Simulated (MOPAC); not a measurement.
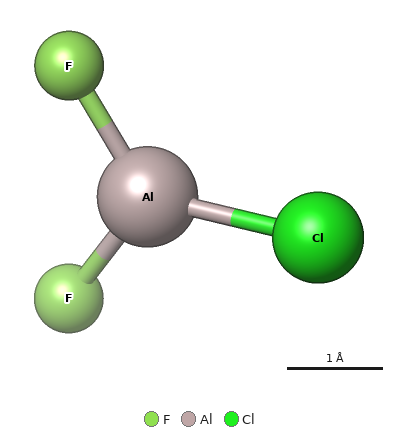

*The input geometry (ball-and-stick view, seen at a tilt). Sticks mark near contacts.*

Bond lengths as drawn: Al–Cl 2.01 Å and Al–F 1.63 to 1.67 Å.

AlClF₂: geometry relaxation

System: AlClF₂, SMILES [F][Al]([F])[Cl].
Method: PM6, closed shell (MOPAC 23.2.5).

The atoms were displaced at random from an optimised geometry.

The program's output:
```
MOPAC v23.2.5
PM6 CALCULATION RESULTS

 *  PM6        - The PM6 Hamiltonian to be used
 *  THREADS=1  - MULTI-THREADING NOT USED
 *  CYCLES=    - DO A MAXIMUM OF 300 STEPS
 *  GNORM      - EXIT WHEN GRADIENT NORM DROPS BELOW 0.020
 *  AUX        - OUTPUT AUXILIARY INFORMATION
 *  GRADIENTS  - ALL GRADIENTS TO BE PRINTED
 *  DISP       - PRINT DISPERSION AND HYDROGEN BOND ENERGIES
 *  BONDS      - FINAL BOND-ORDER MATRIX TO BE PRINTED
cycles=300 gnorm=0.02 disp gradients bonds pm6 aux(precision=6) t=10m threads=1
 PM6 optimise
 [F][Al]([F])[Cl]
   ATOM   CHEMICAL          X               Y               Z
  NUMBER   SYMBOL      (ANGSTROMS)     (ANGSTROMS)     (ANGSTROMS)

     1       F          1.00710600  *   0.67692800  *   1.14293400  *
     2      Al          0.02885100  *  -0.00713200  *   0.03725300  *
     3       F          0.30727100  *  -1.64668900  *  -0.12943700  *
     4      Cl         -1.34534400  *   0.97610200  *  -1.05487900  *

          CARTESIAN COORDINATES

    NO.       ATOM           X           Y           Z

     1         F          1.0071      0.6769      1.1429
     2        Al          0.0289     -0.0071      0.0373
     3         F          0.3073     -1.6467     -0.1294
     4        Cl         -1.3453      0.9761     -1.0549

           Empirical Formula: F2 Al Cl  =     4 atoms

      MOLECULAR POINT GROUP   :   C2v

      RHF CALCULATION, NO. OF DOUBLY OCCUPIED LEVELS = 12

          Geometry optimization using EF

          DIAGONAL MATRIX USED AS START HESSIAN
```

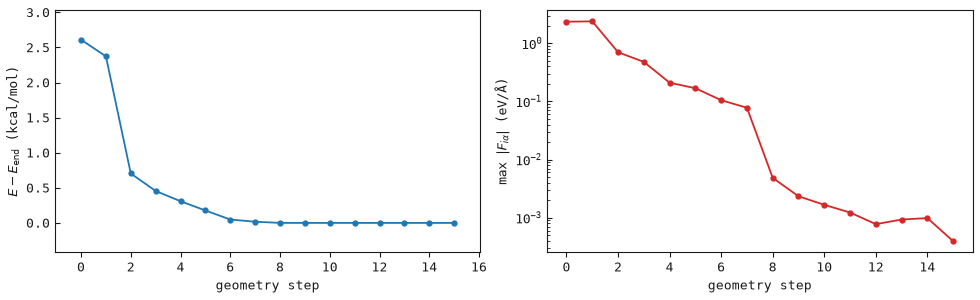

*Progress of the relaxation, step by step (steps are counted from 0).*

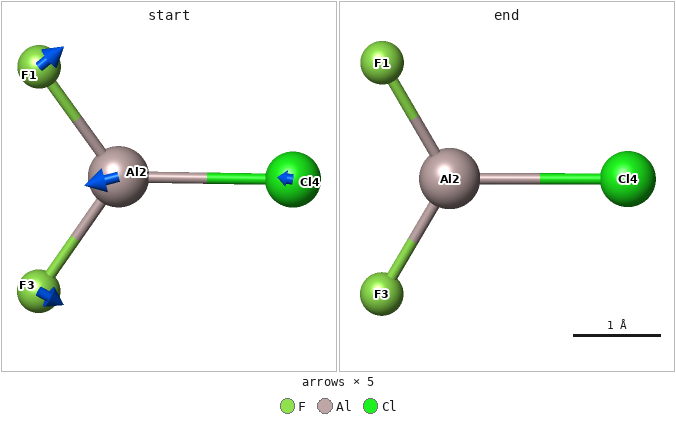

*Before (left) and after (right) the relaxation, at one scale (ball-and-stick view, seen at a tilt). The blue arrows give the displacements, magnified 5 times.*

Al2 moves most after the best rigid fit: 0.082 Å. Largest moves by element: Al 0.082 Å, F 0.076 Å, Cl 0.037 Å. Among the contacts that change: Al2–F3 1.671 → 1.614 Å, Al2–Cl4 2.012 → 2.054 Å, F1–Al2 1.627 → 1.613 Å. Among the angles that change: F1–Al2–F3 112.3° → 122.1°, F1–Al2–Cl4 125.0° → 119.0°, F3–Al2–Cl4 122.6° → 118.9°. Over 15 geometry steps the energy falls by 2.61 kcal/mol. Largest force component: 2.4 eV/Å at the start, 0.00039 eV/Å at the end. (Atoms are counted from 1 in the order of the input.)

```
 CYCLE:     1 TIME:   0.008 TIME LEFT: 10.00M  GRAD.:    85.033 HEAT: -239.9939
 CYCLE:     2 TIME:   0.000 TIME LEFT: 10.00M  GRAD.:    85.941 HEAT: -240.2310
 CYCLE:     3 TIME:   0.008 TIME LEFT: 10.00M  GRAD.:    32.537 HEAT: -241.9002
 CYCLE:     4 TIME:   0.000 TIME LEFT: 10.00M  GRAD.:    17.069 HEAT: -242.1492
 CYCLE:     5 TIME:   0.008 TIME LEFT: 10.00M  GRAD.:     7.847 HEAT: -242.2953
 CYCLE:     6 TIME:   0.000 TIME LEFT: 10.00M  GRAD.:     6.813 HEAT: -242.4272
 CYCLE:     7 TIME:   0.000 TIME LEFT: 10.00M  GRAD.:     4.341 HEAT: -242.5561
 CYCLE:     8 TIME:   0.000 TIME LEFT: 10.00M  GRAD.:     2.978 HEAT: -242.5875
 CYCLE:     9 TIME:   0.008 TIME LEFT: 10.00M  GRAD.:     0.282 HEAT: -242.6041
 CYCLE:    10 TIME:   0.000 TIME LEFT: 10.00M  GRAD.:     0.096 HEAT: -242.6042
 CYCLE:    11 TIME:   0.000 TIME LEFT: 10.00M  GRAD.:     0.077 HEAT: -242.6042
 CYCLE:    12 TIME:   0.000 TIME LEFT: 10.00M  GRAD.:     0.043 HEAT: -242.6042
 CYCLE:    13 TIME:   0.008 TIME LEFT: 10.00M  GRAD.:     0.031 HEAT: -242.6042
 CYCLE:    14 TIME:   0.000 TIME LEFT: 10.00M  GRAD.:     0.037 HEAT: -242.6042
 CYCLE:    15 TIME:   0.000 TIME LEFT: 10.00M  GRAD.:     0.040 HEAT: -242.6042
 CYCLE:    16 TIME:   0.000 TIME LEFT: 10.00M  GRAD.:     0.014 HEAT: -242.6042

     GRADIENT =  0.01430 IS LESS THAN CUTOFF =  0.02000

 -------------------------------------------------------------------------------
 cycles=300 gnorm=0.02 disp gradients bonds pm6 aux(precision=6) t=10m threads=1
 PM6 optimise
 [F][Al]([F])[Cl]

     GEOMETRY OPTIMISED USING EIGENVECTOR FOLLOWING (EF).
     SCF FIELD WAS ACHIEVED

                              PM6 CALCULATION

          FINAL HEAT OF FORMATION =       -242.60425 KCAL/MOL =   -1015.05617 KJ/MOL

          TOTAL ENERGY            =     -28921.37035 KCAL/MOL = ELECTRONIC ENERGY + CORE-CORE REPULSION
          ENERGY OF ATOMS         =      28678.76610 KCAL/MOL
                              SUM =       -242.60425 KCAL/MOL
          DISPERSION ENERGY       =          0.00000 KCAL/MOL
                              SUM =       -242.60425 KCAL/MOL = FINAL HEAT OF FORMATION

          TOTAL ENERGY            =      -1254.14932 EV
          ELECTRONIC ENERGY       =      -2294.50967 EV
          CORE-CORE REPULSION     =       1040.36035 EV
          COSMO AREA              =        104.60 SQUARE ANGSTROMS
          COSMO VOLUME            =         90.82 CUBIC ANGSTROMS

          GRADIENT NORM           =          0.01430          =       0.00715 PER ATOM
          IONIZATION POTENTIAL    =         11.781594 EV
          HOMO LUMO ENERGIES (EV) =        -11.782  0.681
          NO. OF FILLED LEVELS    =         12
          MOLECULAR WEIGHT        =        100.4313         POINT GROUP:  C2v

          MOLECULAR DIMENSIONS (Angstroms)

            Atom       Atom       Distance
           Cl     4    F     1     3.16747
            F     3   Cl     4     2.52748
           Al     2   Cl     4     0.00015

          SCF CALCULATIONS        =         20

          WALL-CLOCK TIME         =      0.047 SECONDS
          COMPUTATION TIME        =      0.046 SECONDS

       FINAL  POINT  AND  DERIVATIVES

   PARAMETER     ATOM    TYPE            VALUE        GRADIENT
      1          1  F    CARTESIAN X     0.973440     -0.004329  KCAL/ANGSTROM
      2          1  F    CARTESIAN Y     0.750152     -0.009062  KCAL/ANGSTROM
      3          1  F    CARTESIAN Z     1.134411     -0.002829  KCAL/ANGSTROM
      4          2 Al    CARTESIAN X     0.079310      0.002658  KCAL/ANGSTROM
      5          2 Al    CARTESIAN Y    -0.057915     -0.000236  KCAL/ANGSTROM
      6          2 Al    CARTESIAN Z     0.061706      0.004011  KCAL/ANGSTROM
      7          3  F    CARTESIAN X     0.251954     -0.000403  KCAL/ANGSTROM
      8          3  F    CARTESIAN Y    -1.644317      0.002795  KCAL/ANGSTROM
      9          3  F    CARTESIAN Z    -0.176870     -0.003521  KCAL/ANGSTROM
     10          4 Cl    CARTESIAN X    -1.324226      0.002074  KCAL/ANGSTROM
     11          4 Cl    CARTESIAN Y     0.965065      0.006503  KCAL/ANGSTROM
     12          4 Cl    CARTESIAN Z    -1.035250      0.002339  KCAL/ANGSTROM

   ATOM   CHEMICAL          X               Y               Z
  NUMBER   SYMBOL      (ANGSTROMS)     (ANGSTROMS)     (ANGSTROMS)

     1       F          0.97344032  *   0.75015164  *   1.13441092  *
     2      Al          0.07931048  *  -0.05791494  *   0.06170604  *
     3       F          0.25195413  *  -1.64431698  *  -0.17686959  *
     4      Cl         -1.32422559  *   0.96506546  *  -1.03524987  *

                             CARTESIAN COORDINATES

   1    F        0.973440317     0.750151635     1.134410917
   2   Al        0.079310483    -0.057914944     0.061706036
   3    F        0.251954126    -1.644316982    -0.176869589
   4   Cl       -1.324225591     0.965065458    -1.035249870

           Empirical Formula: F2 Al Cl  =     4 atoms

      MOLECULAR POINT GROUP   :   C2v

                  EIGENVALUES
 -40.29679 -39.66353 -26.97258 -16.88379 -16.14764 -15.84862 -15.69772 -15.41022
 -14.88855 -14.04125 -12.00318 -11.78159   0.68147   1.11036   3.52183   4.25809
  83.39676  84.60590  85.24586  85.29485  87.42343  90.71902  92.54096  92.63189
  93.55153  94.20140

              NET ATOMIC CHARGES AND DIPOLE CONTRIBUTIONS

  ATOM NO.   TYPE          CHARGE      No. of ELECS.   s-Pop       p-Pop       d-Pop
    1          F          -0.385219        7.3852     1.96256     5.42266
    2         Al           1.090479        1.9095     0.73888     1.09831     0.07232
    3          F          -0.385300        7.3853     1.96257     5.42273
    4         Cl          -0.319961        7.3200     1.98802     5.32844     0.00350
 DIPOLE           X         Y         Z       TOTAL
 POINT-CHG.     0.183    -0.131     0.143     0.267
 HYBRID        -0.011     0.008    -0.009     0.016
 SUM            0.172    -0.123     0.134     0.250

          ATOMIC ORBITAL ELECTRON POPULATIONS

     Atom    s        px        py        pz      x^2-y^2     xz        z^2       yz        xy
    1  F   1.96256   1.81854   1.84860   1.75553
    2 Al   0.73888   0.32546   0.45885   0.31401   0.01756   0.01137   0.01217   0.01587   0.01536
    3  F   1.96257   1.95241   1.52453   1.94579
    4 Cl   1.98802   1.70029   1.83153   1.79662   0.00038   0.00123   0.00026   0.00061   0.00102

          BONDING CONTRIBUTION OF EACH M.O.

  0.2101  0.1582  0.1487  1.4795  0.4437  0.7752  0.3000  0.1261  0.6328  1.1162
  0.2363  0.1103 -2.0092 -0.5881 -1.4236 -1.4246 -0.0248 -0.0620 -0.0305 -0.0303
 -0.0637 -0.0139 -0.0070 -0.0134 -0.0122 -0.0337

            (VALENCIES)   BOND ORDERS

     1  F     (0.959)     2 Al 0.909     4 Cl 0.028     3  F 0.022

     2 Al     (2.791)     4 Cl 0.972     1  F 0.909     3  F 0.909

     3  F     (0.959)     2 Al 0.909     4 Cl 0.028     1  F 0.022

     4 Cl     (1.028)     2 Al 0.972     3  F 0.028     1  F 0.028

 *                    *
 * JOB ENDED NORMALLY *
 *                    *

 TOTAL JOB TIME:             0.05 SECONDS

 == MOPAC DONE ==
```

Trajectory as extended XYZ (Å, eV, eV/Å), 16 frames, from step=0 to step=15:
```
4
Properties=species:S:1:pos:R:3:forces:R:3 step=0 energy=-10.40712
F     1.0071    0.6769    1.1429   -0.3986   0.0046  -0.3544
Al    0.0289   -0.0071    0.0373    1.5507  -2.3550   0.8108
F     0.3073   -1.6467   -0.1294   -0.4933   1.8847   0.0486
Cl   -1.3453    0.9761   -1.0549   -0.6588   0.4658  -0.5050
4
Properties=species:S:1:pos:R:3:forces:R:3 step=1 energy=-10.41740
F     1.0009    0.6783    1.1286    0.1511   0.4350   0.3094
Al    0.0544   -0.0655    0.0677   -1.0185   2.3871  -0.5005
F     0.3003   -1.5967   -0.1312    0.1656  -2.2880  -0.4225
Cl   -1.3580    0.9895   -1.0696    0.7018  -0.5340   0.6135
4
Properties=species:S:1:pos:R:3:forces:R:3 step=2 energy=-10.48978
F     1.0010    0.6880    1.1305    0.2497   0.4489   0.4168
Al    0.0478   -0.0367    0.0708   -0.3269  -0.6545  -0.7029
F     0.2979   -1.6309   -0.1439   -0.2397   0.4549  -0.0243
Cl   -1.3505    0.9823   -1.0645    0.3170  -0.2494   0.3104
4
Properties=species:S:1:pos:R:3:forces:R:3 step=3 energy=-10.50058
F     1.0041    0.6962    1.1388   -0.3428  -0.0232  -0.2668
Al    0.0426   -0.0418    0.0565    0.4790  -0.0530   0.2675
F     0.2940   -1.6282   -0.1434   -0.1717   0.1123  -0.0719
Cl   -1.3454    0.9787   -1.0584    0.0355  -0.0361   0.0712
4
Properties=species:S:1:pos:R:3:forces:R:3 step=4 energy=-10.50692
F     0.9975    0.7005    1.1334   -0.0895   0.1423   0.0102
Al    0.0473   -0.0442    0.0608    0.2101   0.0022   0.0394
F     0.2882   -1.6249   -0.1483   -0.1164  -0.1364  -0.0892
Cl   -1.3404    0.9752   -1.0546   -0.0041  -0.0081   0.0395
4
Properties=species:S:1:pos:R:3:forces:R:3 step=5 energy=-10.51264
F     0.9914    0.7130    1.1325    0.0063   0.1689   0.0980
Al    0.0559   -0.0481    0.0643    0.0315  -0.0108  -0.1111
F     0.2791   -1.6298   -0.1567   -0.0904  -0.1089  -0.0654
Cl   -1.3368    0.9731   -1.0508    0.0527  -0.0491   0.0785
4
Properties=species:S:1:pos:R:3:forces:R:3 step=6 energy=-10.51823
F     0.9829    0.7313    1.1332    0.0227   0.1051   0.0769
Al    0.0672   -0.0525    0.0641   -0.0007  -0.0414  -0.0912
F     0.2656   -1.6369   -0.1673   -0.0495  -0.0377  -0.0284
Cl   -1.3306    0.9688   -1.0435    0.0275  -0.0260   0.0428
4
Properties=species:S:1:pos:R:3:forces:R:3 step=7 energy=-10.51959
F     0.9694    0.7616    1.1355   -0.0299  -0.0779  -0.0599
Al    0.0857   -0.0610    0.0623    0.0064   0.0318   0.0435
F     0.2436   -1.6482   -0.1840    0.0271   0.0403   0.0260
Cl   -1.3207    0.9622   -1.0314   -0.0037   0.0058  -0.0096
4
Properties=species:S:1:pos:R:3:forces:R:3 step=8 energy=-10.52031
F     0.9741    0.7499    1.1345    0.0013   0.0041   0.0047
Al    0.0788   -0.0575    0.0625    0.0042  -0.0045  -0.0041
F     0.2518   -1.6437   -0.1774   -0.0006  -0.0034   0.0012
Cl   -1.3242    0.9645   -1.0356   -0.0048   0.0038  -0.0019
4
Properties=species:S:1:pos:R:3:forces:R:3 step=9 energy=-10.52031
F     0.9739    0.7503    1.1346   -0.0016  -0.0009  -0.0006
Al    0.0792   -0.0577    0.0623    0.0015   0.0005  -0.0023
F     0.2515   -1.6440   -0.1775    0.0006  -0.0003   0.0020
Cl   -1.3242    0.9646   -1.0355   -0.0005   0.0008   0.0009
4
Properties=species:S:1:pos:R:3:forces:R:3 step=10 energy=-10.52031
F     0.9738    0.7502    1.1347   -0.0017  -0.0009  -0.0013
Al    0.0793   -0.0577    0.0621    0.0010  -0.0001  -0.0010
F     0.2516   -1.6440   -0.1773    0.0005   0.0006   0.0015
Cl   -1.3242    0.9646   -1.0355    0.0001   0.0004   0.0008
4
Properties=species:S:1:pos:R:3:forces:R:3 step=11 energy=-10.52032
F     0.9737    0.7501    1.1347   -0.0007  -0.0001  -0.0012
Al    0.0795   -0.0577    0.0618   -0.0001  -0.0004   0.0007
F     0.2517   -1.6441   -0.1770    0.0006   0.0000   0.0004
Cl   -1.3243    0.9648   -1.0354    0.0001   0.0005   0.0001
4
Properties=species:S:1:pos:R:3:forces:R:3 step=12 energy=-10.52032
F     0.9737    0.7500    1.1346   -0.0004   0.0003  -0.0008
Al    0.0794   -0.0577    0.0617   -0.0004  -0.0002   0.0004
F     0.2517   -1.6441   -0.1770    0.0005  -0.0004   0.0002
Cl   -1.3243    0.9648   -1.0354    0.0003   0.0002   0.0002
4
Properties=species:S:1:pos:R:3:forces:R:3 step=13 energy=-10.52032
F     0.9736    0.7500    1.1346    0.0003   0.0009   0.0001
Al    0.0794   -0.0578    0.0617   -0.0008  -0.0003  -0.0003
F     0.2518   -1.6442   -0.1769    0.0003  -0.0007   0.0001
Cl   -1.3243    0.9649   -1.0353    0.0002   0.0001   0.0001
4
Properties=species:S:1:pos:R:3:forces:R:3 step=14 energy=-10.52032
F     0.9735    0.7501    1.1345    0.0005   0.0010   0.0005
Al    0.0793   -0.0578    0.0617   -0.0008  -0.0001  -0.0006
F     0.2519   -1.6442   -0.1769    0.0001  -0.0007   0.0000
Cl   -1.3243    0.9650   -1.0353    0.0002  -0.0002   0.0001
4
Properties=species:S:1:pos:R:3:forces:R:3 step=15 energy=-10.52032
F     0.9734    0.7502    1.1344    0.0002   0.0004   0.0001
Al    0.0793   -0.0579    0.0617   -0.0001   0.0000  -0.0002
F     0.2520   -1.6443   -0.1769    0.0000  -0.0001   0.0002
Cl   -1.3242    0.9651   -1.0353   -0.0001  -0.0003  -0.0001
```

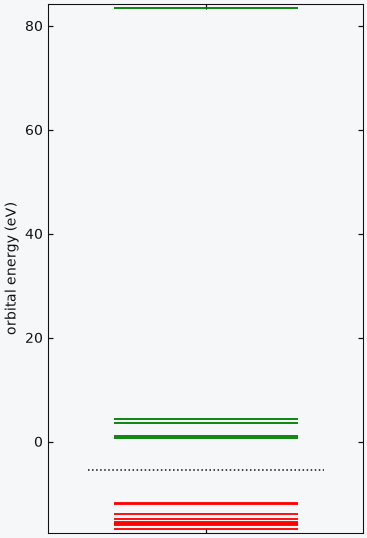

*Orbital energies near the frontier; the dotted line parts filled from empty levels, and levels within 0.02 eV of each other stand side by side.*

Highest filled −11.78 eV, lowest empty 0.68 eV, 12.46 eV apart.

This output came from the following input.

The input (alclf2.mop):
```
cycles=300 gnorm=0.02 disp gradients bonds pm6 aux(precision=6) t=10m threads=1
PM6 optimise
[F][Al]([F])[Cl]
F      1.007106 +1     0.676928 +1     1.142934 +1
Al     0.028851 +1    -0.007132 +1     0.037253 +1
F      0.307271 +1    -1.646689 +1    -0.129437 +1
Cl    -1.345344 +1     0.976102 +1    -1.054879 +1
```

Launch command:
```bash
mopac alclf2.mop
```

Key numbers:

```csv
quantity,value
outcome,converged
total energy,−46.089137 hartree
dispersion energy,0.000000 hartree
heat of formation,−242.60 kcal/mol
basis functions,26
largest force,0.000 eV/Å
HOMO,−11.78 eV
LUMO,0.68 eV
dipole moment,0.25 D
hardware,"1 thread of Arm Neoverse V1, 24 GiB of memory available, shared host"
peak memory,0.083 GiB
```

MOPAC's energies along a path are heats of formation.
